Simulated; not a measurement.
```xyz
12
charge 0, multiplicity 1
Al   -0.9193    0.2579   -0.3765
H     0.3994    1.2866    0.3070
C    -0.4766   -0.6463   -2.0158
Cl   -2.7742    1.0705    0.1651
Si    0.9816    0.2793    1.6714
F    -0.3009   -0.7234    1.1000
F     0.6060    1.5659    2.5453
F     1.3240   -0.7613    2.8485
F     2.3319    0.1858    0.8134
H     0.6032   -0.8539   -2.0813
H    -0.7632   -0.0525   -2.8979
H    -1.0118   -1.6084   -2.0792
```

Geometry: start.

What structure does this define?

Formula CH4AlClF4Si. Coordination, clear cases only: 1 C tetrahedral.

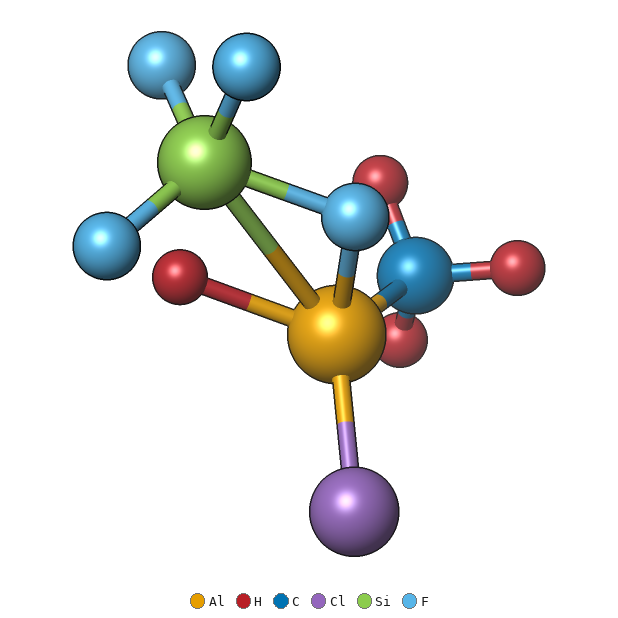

Simulated data, not a measurement (program: the program).

Timing: the PBE0-D4/def2-SVP run behind this (12 atoms in its input) took 2 min of wall time on 4 threads of AMD EPYC 7R13. The host was shared with other jobs. The program was a development build.
